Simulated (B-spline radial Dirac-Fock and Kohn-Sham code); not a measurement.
Md³⁺ in the configuration [Rn] 5f11 6d1, which is not the ground configuration. The calculation used Thomson × f² and Klein–Nishina × S on Dirac–Fock densities, without anomalous dispersion (a B-spline radial atomic code).

Before looking at the plot, say what to expect. Its caption: Coherent and incoherent photon scattering cross sections against photon energy, computed at the marked points and joined by straight lines.

Coherent scattering falls from 5840 b at 2.00 keV to 1.98 b at 1.00 MeV. Incoherent scattering is largest at 50.0 keV among the points computed (36.7 b), and it overtakes the coherent part between 50.0 keV and 1.00 MeV.

The computed plot:

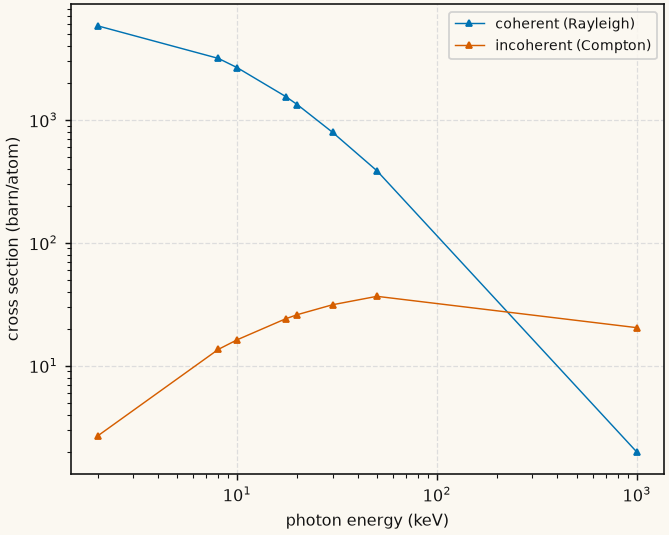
